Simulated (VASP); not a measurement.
## 1T-CaI2 monolayer and its bilayer

Aim: relax 1T-CaI2 monolayer, place its levels against the vacuum, then find how two sheets stack and bind.

Method: PBE with D3(BJ); plane waves and PAW (Ca_pv, I), in the first sound run; inputs show where later runs differ, in VASP 6.6.1.

## Step 1: Set-up

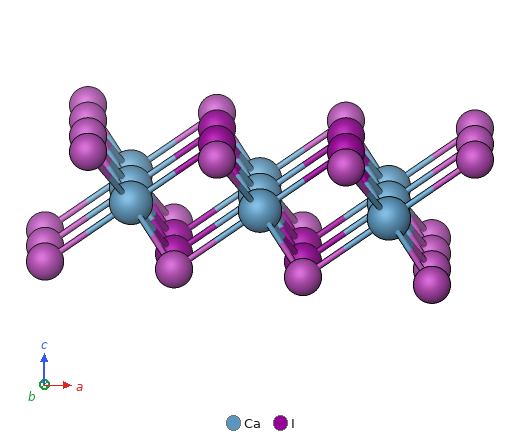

Start, viewed nearly edge on; calcium blue, iodine purple. 2×2×1 cells are drawn. Some periodic images of atoms are drawn too.

The cell holds 3 atoms: 1 Ca and 2 I. Cell: a = 4.540 Å, b = 4.540 Å, c = 22.000 Å, α = 90.0°, β = 90.0°, γ = 120.0°. Vacuum lies along c.

## Step 2: Relaxing the monolayer

The sheet's cell relaxes in its plane with the atoms, while the vacuum is kept.

INCAR reads:

```
SYSTEM = CaI2
PREC = Normal
ENCUT = 350
EDIFF = 1E-06
NELM = 120
ISMEAR = 0
SIGMA = 0.03
LREAL = .FALSE.
ALGO = Normal
GGA = PE
IVDW = 12
NBANDS = 17
LORBIT = 11
LWAVE = .FALSE.
LCHARG = .FALSE.
KPAR = 4
IBRION = 2
NSW = 50
ISIF = 3
EDIFFG = -0.015
POTIM = 0.4
IDIPOL = 3
LDIPOL = .TRUE.
DIPOL = 0.5 0.5 0.5
LATTICE_CONSTRAINTS = .TRUE. .TRUE. .FALSE.
```

POSCAR reads:

```
CaI2
1.0
    4.5400000000      0.0000000000      0.0000000000
   -2.2700000000      3.9317553332      0.0000000000
    0.0000000000      0.0000000000     22.0000000000
Ca I
1 2
Direct
    0.0000000000      0.0000000000      0.5000000000
    0.3333333333      0.6666666667      0.4181818182
    0.6666666667      0.3333333333      0.5818181818
```

KPOINTS reads:

```
Automatic mesh
0
Gamma
9 9 1
0 0 0
```

Potentials, in the order of the species: Ca_pv and I (PBE family, release 64).

On the command line:

```
mpirun -np 4 vasp_std
```

Log:

```text
[banner, memory and clock lines left out]
running    4 mpi-ranks, on    1 nodes
 distrk:  each k-point on    1 cores,    4 groups
 distr:  one band on    1 cores,    1 groups

 POSCAR found type information on POSCAR CaI
 POSCAR found :  2 types and       3 ions
 LDA part: xc-table for (Slater+PW92), standard interpolation
 POSCAR, INCAR and KPOINTS ok, starting setup
 FFT: planning ... GRIDC
 FFT: planning ... GRID_SOFT
 FFT: planning ... GRID
 WAVECAR not read
 entering main loop
       N       E                     dE             d eps       ncg     rms          rms(c)
DAV:   1     0.156227366558E+03    0.15623E+03   -0.64497E+03   440   0.746E+02
DAV:   2     0.178711171589E+02   -0.13836E+03   -0.13378E+03   542   0.194E+02
DAV:   3    -0.825934957080E+01   -0.26130E+02   -0.25262E+02   493   0.901E+01
DAV:   4    -0.986959522636E+01   -0.16102E+01   -0.16085E+01   590   0.270E+01
DAV:   5    -0.991753921300E+01   -0.47944E-01   -0.47936E-01   671   0.452E+00    0.350E+00
DAV:   6    -0.988458772016E+01    0.32951E-01   -0.10143E-01   559   0.186E+00    0.200E+00
DAV:   7    -0.989065153090E+01   -0.60638E-02   -0.12101E-01   576   0.210E+00    0.601E-01
DAV:   8    -0.989412262180E+01   -0.34711E-02   -0.10647E-02   632   0.750E-01    0.166E-01
DAV:   9    -0.989416098217E+01   -0.38360E-04   -0.72091E-04   607   0.255E-01    0.123E-01
DAV:  10    -0.989415725901E+01    0.37232E-05   -0.60016E-04   510   0.149E-01    0.114E-01
DAV:  11    -0.989422694986E+01   -0.69691E-04   -0.65597E-05   486   0.591E-02    0.483E-02
DAV:  12    -0.989436528638E+01   -0.13834E-03   -0.16924E-05   549   0.255E-02    0.216E-02
DAV:  13    -0.989456514453E+01   -0.19986E-03   -0.73537E-05   506   0.306E-02    0.266E-02
DAV:  14    -0.989462312570E+01   -0.57981E-04   -0.32312E-06   606   0.122E-02    0.949E-03
DAV:  15    -0.989472434270E+01   -0.10122E-03   -0.10655E-05   507   0.112E-02    0.438E-03
DAV:  16    -0.989473780225E+01   -0.13460E-04   -0.33045E-07   501   0.319E-03    0.277E-03
DAV:  17    -0.989476324244E+01   -0.25440E-04   -0.61006E-07   405   0.368E-03    0.419E-03
DAV:  18    -0.989476493449E+01   -0.16921E-05   -0.55151E-08   493   0.131E-03    0.259E-03
DAV:  19    -0.989476811735E+01   -0.31829E-05   -0.82126E-08   405   0.132E-03    0.111E-03
DAV:  20    -0.989476836749E+01   -0.25014E-06   -0.92353E-09   455   0.584E-04
   1 F= -.10503497E+02 E0= -.10503497E+02  d E =-.105035E+02
 curvature:   0.00 expect dE= 0.000E+00 dE for cont linesearch  0.000E+00
 trial: gam= 0.00000 g(F)=  0.292E-02 g(S)=  0.245E-01 ort = 0.000E+00 (trialstep = 0.100E+01)
 search vector abs. value=  0.275E-01
 bond charge predicted
       N       E                     dE             d eps       ncg     rms          rms(c)
DAV:   1    -0.995842690712E+01   -0.63659E-01   -0.19124E+00   500   0.139E+01    0.127E+00
DAV:   2    -0.991199751458E+01    0.46429E-01   -0.11616E-01   535   0.264E+00    0.686E-01
DAV:   3    -0.989663861542E+01    0.15359E-01   -0.38303E-02   509   0.141E+00    0.266E-01
DAV:   4    -0.989557771139E+01    0.10609E-02   -0.19575E-03   700   0.437E-01    0.233E-01
DAV:   5    -0.989514436861E+01    0.43334E-03   -0.12362E-03   606   0.342E-01    0.617E-02
DAV:   6    -0.989513472003E+01    0.96486E-05   -0.17189E-04   582   0.941E-02    0.165E-02
DAV:   7    -0.989514367127E+01   -0.89512E-05   -0.10261E-05   570   0.285E-02    0.105E-02
DAV:   8    -0.989514906330E+01   -0.53920E-05   -0.17381E-06   456   0.871E-03    0.136E-03
DAV:   9    -0.989515895381E+01   -0.98905E-05   -0.92711E-07   395   0.576E-03    0.216E-03
DAV:  10    -0.989516880956E+01   -0.98557E-05   -0.93060E-07   447   0.417E-03    0.132E-03
DAV:  11    -0.989517432196E+01   -0.55124E-05   -0.36898E-07   422   0.269E-03    0.355E-04
DAV:  12    -0.989517671682E+01   -0.23949E-05   -0.10571E-07   422   0.203E-03    0.544E-04
DAV:  13    -0.989517775552E+01   -0.10387E-05   -0.46874E-08   405   0.127E-03    0.253E-04
DAV:  14    -0.989517839344E+01   -0.63792E-06   -0.24823E-08   390   0.960E-04
   2 F= -.10523503E+02 E0= -.10523503E+02  d E =-.200056E-01
 trial-energy change:   -0.020006  1 .order   -0.019769   -0.027457   -0.012082
 step:   1.6805(harm=  1.7859)  dis= 0.01262  next Energy=   -10.527688 (dE=-0.242E-01)
 bond charge predicted
       N       E                     dE             d eps       ncg     rms          rms(c)
DAV:   1    -0.991559464674E+01   -0.20417E-01   -0.90137E-01   508   0.976E+00    0.879E-01
DAV:   2    -0.989392482455E+01    0.21670E-01   -0.54644E-02   527   0.183E+00    0.468E-01
DAV:   3    -0.988669457471E+01    0.72302E-02   -0.17638E-02   519   0.968E-01    0.183E-01
DAV:   4    -0.988618447603E+01    0.51010E-03   -0.92840E-04   709   0.303E-01    0.158E-01
DAV:   5    -0.988597588993E+01    0.20859E-03   -0.60154E-04   598   0.240E-01    0.382E-02
DAV:   6    -0.988597268023E+01    0.32097E-05   -0.75742E-05   590   0.641E-02    0.118E-02
DAV:   7    -0.988597709361E+01   -0.44134E-05   -0.46549E-06   510   0.196E-02    0.623E-03
DAV:   8    -0.988597975356E+01   -0.26600E-05   -0.58132E-07   425   0.570E-03    0.128E-03
DAV:   9    -0.988598591565E+01   -0.61621E-05   -0.67024E-07   394   0.440E-03    0.187E-03
DAV:  10    -0.988599146098E+01   -0.55453E-05   -0.51580E-07   422   0.321E-03    0.579E-04
DAV:  11    -0.988599410606E+01   -0.26451E-05   -0.15833E-07   439   0.216E-03    0.199E-04
DAV:  12    -0.988599544537E+01   -0.13393E-05   -0.64753E-08   420   0.183E-03    0.342E-04
DAV:  13    -0.988599601097E+01   -0.56560E-06   -0.28991E-08   408   0.116E-03
   3 F= -.10528029E+02 E0= -.10528029E+02  d E =-.245315E-01
 curvature:  -0.88 expect dE=-0.296E-04 dE for cont linesearch -0.244E-04
 trial: gam=-0.03058 g(F)=  0.350E-06 g(S)=  0.334E-04 ort = 0.873E-03 (trialstep = 0.114E+01)
 search vector abs. value=  0.602E-05
 reached required accuracy - stopping structural energy minimisation
```

Run time: 49 s. Hardware: 4 MPI ranks of AMD EPYC 7R43, shared host; peak memory 1 GiB; 3.2 min of CPU time.

The logs omit lines about the potential files and the build; timing stands in the text.

OUTCAR, selected parts (step 2):

```text
ion  position               nearest neighbor table
   1  0.000  0.000  0.500-   2 3.18   3 3.18   3 3.18   2 3.18   3 3.18   2 3.18
   2  0.333  0.667  0.418-   1 3.18   1 3.18   1 3.18
   3  0.667  0.333  0.582-   1 3.18   1 3.18   1 3.18

  LATTYP: Found a hexagonal cell.
 ALAT       =     4.5400000000
 C/A-ratio  =     4.8458149780

 Subroutine GETGRP returns: Found 12 space group operations
 (whereof 12 operations were pure point group operations)

The static configuration has the point symmetry D_3d.

 Found     12 irreducible k-points:

   k-points           NKPTS =     12   k-points in BZ     NKDIM =     12   number of bands    NBANDS=     17

   dimension x,y,z NGX =    24 NGY =   24 NGZ =  108
   dimension x,y,z NGXF=    48 NGYF=   48 NGZF=  216

   ENCUT  =  350.0 eV  25.72 Ry    5.07 a.u.   6.93  6.93 33.56*2*pi/ulx,y,z

   NELECT =      22.0000    total number of electrons

 k-points in reciprocal lattice and weights: Automatic mesh
   0.00000000  0.00000000  0.00000000       0.012
   0.11111111  0.00000000  0.00000000       0.074
   0.22222222  0.00000000  0.00000000       0.074
   0.33333333  0.00000000  0.00000000       0.074
   0.44444444  0.00000000  0.00000000       0.074
   0.11111111  0.11111111  0.00000000       0.074
   0.22222222  0.11111111  0.00000000       0.148
   0.33333333  0.11111111  0.00000000       0.148
   0.44444444  0.11111111  0.00000000       0.074
   0.22222222  0.22222222  0.00000000       0.074
   0.33333333  0.22222222  0.00000000       0.148
   0.33333333  0.33333333  0.00000000       0.025

 Edisp (eV)   -0.62832

 dipolmoment           0.000000      0.000000      0.000000 electrons x Angstroem

 average (electrostatic) potential at core
       1 -53.6468       2 -98.2827       3 -98.2827

 E-fermi :  -3.9262

 k-point     1 :       0.0000    0.0000    0.0000
  band No.  band energies     occupation
    ...
      7      -4.7051      2.00000
      8      -4.7051      2.00000
      9      -4.5155      2.00000
     10      -4.0661      2.00000
     11      -4.0661      2.00000
     12       0.4852      0.00000
     13       0.5681      0.00000
     14       0.5681      0.00000
     15       0.8559      0.00000
     16       1.4650      0.00000
    ...

 k-point     2 :       0.1111    0.0000    0.0000
  band No.  band energies     occupation
    ...
      7      -4.9937      2.00000
      8      -4.7201      2.00000
      9      -4.3889      2.00000
     10      -4.3845      2.00000
     11      -4.1492      2.00000
     12       0.4156      0.00000
     13       0.7005      0.00000
     14       0.7415      0.00000
     15       1.0543      0.00000
     16       1.3071      0.00000
    ...

 k-point     3 :       0.2222    0.0000    0.0000
  band No.  band energies     occupation
    ...
      7      -5.4100      2.00000
      8      -4.9718      2.00000
      9      -4.7559      2.00000
     10      -4.3948      2.00000
     11      -4.3446      2.00000
     12       0.1427      0.00000
     13       0.9676      0.00000
     14       1.0118      0.00000
     15       1.2958      0.00000
     16       1.7630      0.00000
    ...

 Edisp (eV)   -0.64203

  Total      -0.03603    -0.03603    -0.00742    -0.00000     0.00000    -0.00000
  in kB      -0.15342    -0.15342    -0.03159    -0.00000     0.00000    -0.00000
  external pressure =       -0.11 kB  Pullay stress =        0.00 kB

  energy-cutoff  :      350.00
  volume of cell :      376.30
      direct lattice vectors                 reciprocal lattice vectors
     4.444158373  0.000000000  0.000000000     0.225014483  0.129912173  0.000000000
    -2.222079186  3.848754049  0.000000000     0.000000000  0.259824345  0.000000000
     0.000000000  0.000000000 22.000000000     0.000000000  0.000000000  0.045454545

 POSITION                                       TOTAL-FORCE (eV/Angst)
 -----------------------------------------------------------------------------------
      0.00000      0.00000     11.00000        -0.000000      0.000000      0.000000
     -0.00000      2.56584      9.21262         0.000000     -0.000000     -0.002130
      2.22208      1.28292     12.78738        -0.000000      0.000000      0.002130
 -----------------------------------------------------------------------------------
    total drift:                               -0.000000     -0.000000      0.000000

  FREE ENERGIE OF THE ION-ELECTRON SYSTEM (eV)
  ---------------------------------------------------
  free  energy   TOTEN  =       -10.5280287411 eV

  energy  without entropy=      -10.5280287411  energy(sigma->0) =      -10.52802874

 reached required accuracy - stopping structural energy minimisation

 vacuum level on the upper side and lower side of the slab         2.563         2.563

 total charge
# of ion       s       p       d       tot
------------------------------------------
    1        0.184   6.150   0.422   6.756
    2        1.500   2.842   0.007   4.349
    3        1.500   2.842   0.007   4.349
--------------------------------------------------
tot          3.184  11.834   0.436  15.455

[... 3 further parts left out ...]
```

CONTCAR:

```
CaI2
   1.00000000000000
     4.4441583728554388    0.0000000000000000    0.0000000000000000
    -2.2220791864277194    3.8487540493515922    0.0000000000000000
     0.0000000000000000    0.0000000000000000   22.0000000000000000
  Ca              I
     1     2
Direct
     0.0000000000000000    0.0000000000000000    0.5000000000000000
     0.3333333332999970    0.6666666667000030    0.4187555812581232
     0.6666666667000030    0.3333333332999970    0.5812444187418767
```

The gap is read on the k-mesh alone, so it is an upper bound where the band edges lie off the mesh. The run keeps the 12 symmetry operations of its start, so it cannot find a distortion of lower symmetry.

Relaxation path:

```csv
step,energy less that of the first step (eV),largest force (eV/Å),pressure (GPa),volume (Å³)
1,0.0000,0.1946,-0.36,392.70
2,-0.0200,0.0816,-0.16,382.90
3,-0.0245,0.0021,-0.01,376.30
```

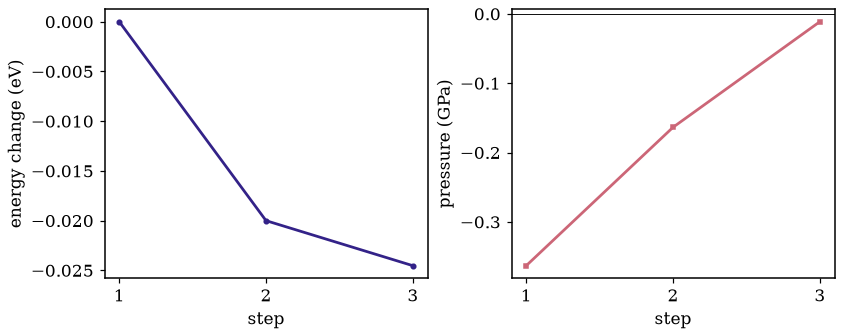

Energy and pressure along the relaxation.

```csv
cell as run,before,after,change
a (Å),4.540,4.444,-2.1 %
b (Å),4.540,4.444,-2.1 %
```

The atoms that moved most (Å, along periodic axes as changes of fractional coordinates times the final cell, across vacuum about the mean position):

```csv
atom,dx,dy,dz,length
I2,0.000,0.000,0.013,0.013
I3,0.000,0.000,-0.013,0.013
```

The relaxed structure:

```xyz
3
Lattice="4.4442 0.0000 0.0000 -2.2221 3.8488 0.0000 0.0000 0.0000 22.0000" Properties=species:S:1:pos:R:3
Ca    0.0000    0.0000   11.0000
I     0.0000    2.5658    9.2126
I     2.2221    1.2829   12.7874
```

This step gave:

```
electronic cycles              : 47
electrons                      : 22
free energy (TOTEN)            : -10.53 eV
Fermi energy                   : -3.926 eV
metallic                       : no
dipole moment                  : 0, 0, 0 e·Å
gap on the k-mesh              : 3.807 eV
least direct gap on the k-mesh : 4.434 eV
```

The run ended after 3 ionic steps, 0.025 eV below its first step, once forces and stress met EDIFFG = -0.015.

## Step 3: A second relaxation

The plane waves were chosen for the start cell, so the relaxation is repeated from its end.

Edit INCAR of step 2 so:

```diff
@@ -17,3 +17,3 @@
 IBRION = 2
-NSW = 50
+NSW = 30
 ISIF = 3
```

POSCAR reads:

```
CaI2
1.0
    4.4441583729      0.0000000000      0.0000000000
   -2.2220791864      3.8487540494      0.0000000000
    0.0000000000      0.0000000000     22.0000000000
Ca I
1 2
Direct
    0.0000000000      0.0000000000      0.5000000000
    0.3333333333      0.6666666667      0.4187555813
    0.6666666667      0.3333333333      0.5812444187
```

KPOINTS is that of step 2.

On the command line:

```
mpirun -np 4 vasp_std
```

Log:

```text
[... set-up lines as in an earlier step ...]
 entering main loop
       N       E                     dE             d eps       ncg     rms          rms(c)
DAV:   1     0.159668832363E+03    0.15967E+03   -0.65495E+03   442   0.754E+02
DAV:   2     0.156437088293E+02   -0.14403E+03   -0.13944E+03   555   0.203E+02
DAV:   3    -0.839782650416E+01   -0.24042E+02   -0.23364E+02   498   0.908E+01
DAV:   4    -0.987655206241E+01   -0.14787E+01   -0.14772E+01   605   0.270E+01
DAV:   5    -0.992937431802E+01   -0.52822E-01   -0.52819E-01   679   0.474E+00    0.376E+00
DAV:   6    -0.988428191291E+01    0.45092E-01   -0.11554E-01   606   0.243E+00    0.208E+00
DAV:   7    -0.988205794376E+01    0.22240E-02   -0.13234E-01   605   0.242E+00    0.637E-01
DAV:   8    -0.988492733781E+01   -0.28694E-02   -0.12782E-02   608   0.736E-01    0.198E-01
DAV:   9    -0.988489201158E+01    0.35326E-04   -0.68162E-04   621   0.203E-01    0.111E-01
DAV:  10    -0.988481007374E+01    0.81938E-04   -0.49780E-04   552   0.148E-01    0.785E-02
DAV:  11    -0.988488878560E+01   -0.78712E-04   -0.46197E-05   541   0.449E-02    0.400E-02
DAV:  12    -0.988526161863E+01   -0.37283E-03   -0.12439E-04   514   0.450E-02    0.130E-01
DAV:  13    -0.988527848508E+01   -0.16866E-04   -0.24875E-05   591   0.228E-02    0.478E-02
DAV:  14    -0.988535366301E+01   -0.75178E-04   -0.29331E-06   543   0.106E-02    0.102E-02
DAV:  15    -0.988548851011E+01   -0.13485E-03   -0.16851E-05   525   0.155E-02    0.445E-03
DAV:  16    -0.988550859845E+01   -0.20088E-04   -0.43655E-07   518   0.420E-03    0.452E-03
DAV:  17    -0.988553002919E+01   -0.21431E-04   -0.44037E-07   410   0.324E-03    0.155E-03
DAV:  18    -0.988553572187E+01   -0.56927E-05   -0.88327E-08   485   0.190E-03    0.313E-04
DAV:  19    -0.988554013668E+01   -0.44148E-05   -0.11028E-07   413   0.137E-03    0.267E-04
DAV:  20    -0.988554064406E+01   -0.50738E-06   -0.13177E-08   441   0.786E-04
   1 F= -.10527573E+02 E0= -.10527573E+02  d E =-.105276E+02
 curvature:   0.00 expect dE= 0.000E+00 dE for cont linesearch  0.000E+00
 trial: gam= 0.00000 g(F)=  0.343E-06 g(S)=  0.357E-04 ort = 0.000E+00 (trialstep = 0.100E+01)
 search vector abs. value=  0.360E-04
 reached required accuracy - stopping structural energy minimisation
```

Run time: 16 s. Hardware: 4 MPI ranks; peak memory 0.83 GiB; 60 s of CPU time.

From OUTCAR (step 3):

```text
  LATTYP: Found a hexagonal cell.
 ALAT       =     4.4441583729
 C/A-ratio  =     4.9503186327

The static configuration has the point symmetry D_3d.

 Found     12 irreducible k-points:

   dimension x,y,z NGX =    20 NGY =   20 NGZ =  108
   dimension x,y,z NGXF=    40 NGYF=   40 NGZF=  216

   ENCUT  =  350.0 eV  25.72 Ry    5.07 a.u.   6.78  6.78 33.56*2*pi/ulx,y,z

   NELECT =      22.0000    total number of electrons

 E-fermi :  -3.9262

 k-point     1 :       0.0000    0.0000    0.0000
  band No.  band energies     occupation
    ...
      7      -4.7052      2.00000
      8      -4.7052      2.00000
      9      -4.5155      2.00000
     10      -4.0662      2.00000
     11      -4.0662      2.00000
     12       0.4852      0.00000
     13       0.5681      0.00000
     14       0.5681      0.00000
     15       0.8562      0.00000
     16       1.4650      0.00000
    ...

 k-point     2 :       0.1111   -0.0000    0.0000
  band No.  band energies     occupation
    ...
      7      -4.9937      2.00000
      8      -4.7201      2.00000
      9      -4.3889      2.00000
     10      -4.3846      2.00000
     11      -4.1492      2.00000
     12       0.4156      0.00000
     13       0.7005      0.00000
     14       0.7415      0.00000
     15       1.0546      0.00000
     16       1.3073      0.00000
    ...

 Edisp (eV)   -0.64203

  Total      -0.03724    -0.03724    -0.00678    -0.00000     0.00000     0.00000
  in kB      -0.15855    -0.15855    -0.02888    -0.00000     0.00000     0.00000
  external pressure =       -0.12 kB  Pullay stress =        0.00 kB

 POSITION                                       TOTAL-FORCE (eV/Angst)
 -----------------------------------------------------------------------------------
      0.00000      0.00000     11.00000         0.000000      0.000000      0.000000
     -0.00000      2.56584      9.21262         0.000000     -0.000000     -0.002107
      2.22208      1.28292     12.78738        -0.000000      0.000000      0.002107
 -----------------------------------------------------------------------------------
    total drift:                                0.000000     -0.000000      0.000000

  FREE ENERGIE OF THE ION-ELECTRON SYSTEM (eV)
  ---------------------------------------------------
  free  energy   TOTEN  =       -10.5275733744 eV

  energy  without entropy=      -10.5275733744  energy(sigma->0) =      -10.52757337

 vacuum level on the upper side and lower side of the slab         2.470         2.470

[... 6 parts as in an earlier step ...]

[... 7 further parts left out ...]
```

CONTCAR:

```
CaI2
   1.00000000000000
     4.4441583728999996    0.0000000000000000    0.0000000000000000
    -2.2220791863999998    3.8487540494000001    0.0000000000000000
     0.0000000000000000    0.0000000000000000   22.0000000000000000
  Ca              I
     1     2
Direct
     0.0000000000000000    0.0000000000000000    0.5000000000000000
     0.3333333332999970    0.6666666667000030    0.4187555812999975
     0.6666666667000030    0.3333333332999970    0.5812444187000025
```

Little changed from the start: no atom moved by 0.005 Å and no cell edge by 0.1 %.

This step gave:

- electronic cycles: 20

The start already met the threshold, so nothing moved.

(Continued in part 2 of 5.)

[Lines on the potential files, build, host, timing and source positions are cut from VASP's logs without a mark.]

[Logs are printed without paths, hosts, clocks, repeated set-up lines and the standing remarks that a program may print on its own settings, such as how far it seeks lower states.]

[Hosts, paths, dates, database ids (printed as entryN), source tags and the programs' standing remarks are cut or masked in the printed files.]

[Runs that stopped without an error message from VASP are left out.]

[In band tables of VASP the shares of atoms and orbitals are scaled to a sum of 1 inside the atoms' spheres.]
